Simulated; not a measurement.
## Run report: C₂H₅NOZn, single-point calculation

System: C₂H₅NOZn, multiplicity 2, SMILES C[N]([ZnH])C=O.
Method: UKS wPBEh/def2-mTZVP.

The geometry comes from this level: PBE0-D4/def2-TZVP.

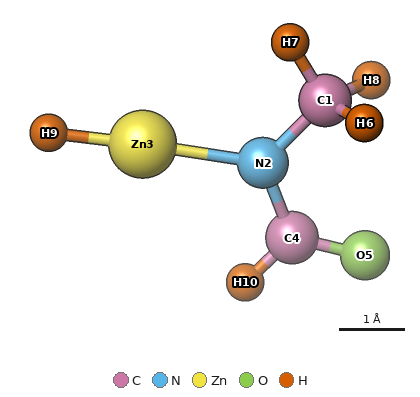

Fig. 1: The structure as given in the input (ball-and-stick view, seen at a tilt; atoms are numbered from 1 in the order of the input). Sticks mark near contacts.

Input file
```yaml
crystal:
  periodic: [false, false, false]
  atoms:
    - {symbol: C, position_ang: [-0.529842, 0.373795, 1.088503]}
    - {symbol: N, position_ang: [0.094549, -0.055689, -0.114482]}
    - {symbol: Zn, position_ang: [0.803269, -1.801177, -0.332779]}
    - {symbol: C, position_ang: [0.128580, 0.823567, -1.166637]}
    - {symbol: O, position_ang: [-0.267540, 1.926033, -1.120390]}
    - {symbol: H, position_ang: [-0.027086, 1.158718, 1.517663]}
    - {symbol: H, position_ang: [-0.528157, -0.482759, 1.807685]}
    - {symbol: H, position_ang: [-1.635945, 0.747096, 0.924096]}
    - {symbol: H, position_ang: [1.373840, -3.141770, -0.544827]}
    - {symbol: H, position_ang: [0.651325, 0.494686, -1.983873]}
basis:
  gaussian: {orbitals: def2-mTZVP}
magnetization: {spin_polarized: true, initial_magnetization: 1}
hamiltonian: {xc: {name: wPBEh}}
output: {forces: true}
```

Hardware: 4 threads of Arm Neoverse V1, 23 GiB of memory available, shared host.

Command:
```bash
dft run in.yaml --threads 4 --pin off --events-out ev --progress --plain --max-ram 10444MiB
```

What the program printed
```
Error: a molecule whose nuclei and cores have a total charge of 62 cannot have a net charge of 0 together with 1 unpaired electrons
```

Outcome

```tsv
quantity	value
outcome	refused by the program
```

A setting was made wrong on purpose: the charge and multiplicity don't fit the number of electrons. The program refused the input: “a molecule whose nuclei and cores have a total charge of 62 cannot have a net charge of 0 together with 1 unpaired electrons”

Run time: the run behind this (10 atoms in its input) lasted 0.05 s of wall time on 4 threads of Arm Neoverse V1. The machine was shared, so the time is rough. The program was a development build.
